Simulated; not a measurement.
**C$_{3}$H$_{6}$Sn: one change and its effect**

System: C$_{3}$H$_{6}$Sn, SMILES C#[C][SnH2][CH3].
Method of run A: RKS PBE0-D4/def2-TZVPP.

The geometry comes from this level: PBE0-D4/def2-TZVP. Text and figures count atoms from 1; the logs count them from 0 in places.

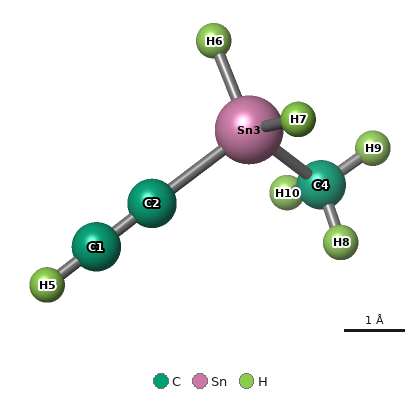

Figure 1. The structure as given in the input (ball-and-stick view, seen at a tilt; atoms are numbered from 1 in the order of the input). Sticks mark near contacts.

**The input, run A**
```yaml
crystal:
  periodic: [false, false, false]
  atoms:
    - {symbol: C, position_ang: [2.524045, -0.118219, -1.254161]}
    - {symbol: C, position_ang: [1.421591, 0.218864, -0.896554]}
    - {symbol: Sn, position_ang: [-0.487966, 0.769463, -0.254811]}
    - {symbol: C, position_ang: [-1.171636, -0.724564, 1.104734]}
    - {symbol: H, position_ang: [3.498020, -0.412492, -1.572535]}
    - {symbol: H, position_ang: [-0.356917, 2.296127, 0.495051]}
    - {symbol: H, position_ang: [-1.483719, 0.872371, -1.636130]}
    - {symbol: H, position_ang: [-1.203520, -1.689475, 0.599403]}
    - {symbol: H, position_ang: [-2.169124, -0.475942, 1.467190]}
    - {symbol: H, position_ang: [-0.487674, -0.787434, 1.950713]}
basis:
  gaussian: {orbitals: def2-TZVPP}
hamiltonian: {xc: pbe0, dispersion: d4}
output: {orbitals: {seedname: orbitals}}
```

Hardware: 4 CPU threads, shared host.

**Output (run A)**
```
Functional definition: PBE0
  parameter a = 0.25
  parameter kappa = 0.804
  parameter beta = 0.06672455060314922
  exchange = (1 - a)*pbe_x(kappa = kappa, mu = beta*pi^2/3) + a*exact_x
  correlation = pbe_c(beta = beta)
1355 factors; their error is unknown
mean field evaluation 1: about -9025.0296 eV, gradient 6.6e1 eV
mean field evaluation 2: about -9019.6803 eV, gradient 7.6e1 eV
mean field evaluation 4: about -9035.1319 eV, gradient 4.1e0 eV
mean field evaluation 8: about -9035.1657 eV, gradient 1.9e-1 eV
mean field evaluation 16: about -9035.2382 eV, gradient 2.3e-4 eV
mean field -9035.23815126 eV, -332.0388777545 hartree, gradient 4.5e-5 eV, S^2 0.000000; 0 other end points of the search recorded, 0 dependent functions left out
reference -9035.23818808 eV, -332.0388791075 hartree; 23, 23 occupied and 204, 204 virtual orbitals, 1355 factors
Total energy: -9035.39908310 eV, -332.0447918903 hartree
```

The input of run B differs as follows (lines with − go, lines with + come):
```diff
-  gaussian: {orbitals: def2-TZVPP}
+  gaussian: {orbitals: def2-SVP}
```

How does run B compare with run A?

The total energy of run B is 90.4 kcal/mol higher, which measures the change of settings and not a stability. The HOMO goes from −7.88 to −7.81 eV. The LUMO goes from 0.02 to 0.33 eV. The basis functions go from 227 to 98.

**Output (run B)**
```
Functional definition: PBE0
  parameter a = 0.25
  parameter kappa = 0.804
  parameter beta = 0.06672455060314922
  exchange = (1 - a)*pbe_x(kappa = kappa, mu = beta*pi^2/3) + a*exact_x
  correlation = pbe_c(beta = beta)
1176 factors; their error is unknown
mean field evaluation 1: about -9023.6926 eV, gradient 5.4e1 eV
mean field evaluation 2: about -9021.1392 eV, gradient 6.0e1 eV
mean field evaluation 4: about -9031.2364 eV, gradient 2.0e0 eV
mean field evaluation 8: about -9031.3198 eV, gradient 1.6e-1 eV
mean field -9031.31979702 eV, -331.8948808919 hartree, gradient 4.2e-5 eV, S^2 0.000000; 0 other end points of the search recorded, 0 dependent functions left out
reference -9031.31982885 eV, -331.8948820618 hartree; 23, 23 occupied and 75, 75 virtual orbitals, 1176 factors
Total energy: -9031.48072387 eV, -331.9007948446 hartree
```

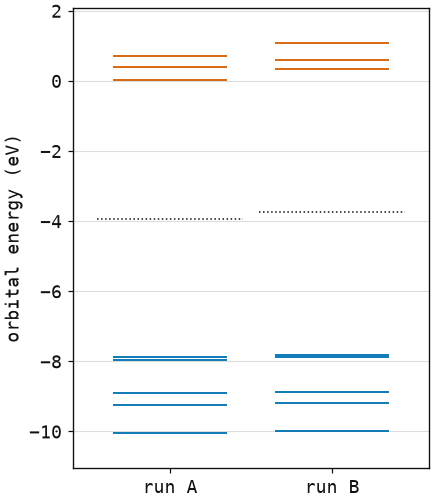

Figure 2. The five highest filled and three lowest empty orbital energies of the two runs; the dotted lines part filled from empty levels. The HOMO–LUMO gap is 7.90 eV in run A and 8.14 eV in run B.

**The two runs side by side**

| quantity | run A | run B |
| --- | --- | --- |
| outcome | converged | converged |
| total energy (hartree) | −332.044792 | −331.900795 |
| HOMO (eV) | −7.88 | −7.81 |
| LUMO (eV) | 0.02 | 0.33 |
| basis functions | 227 | 98 |
| wall time (shared host) | 2.1 s | 0.7 s |
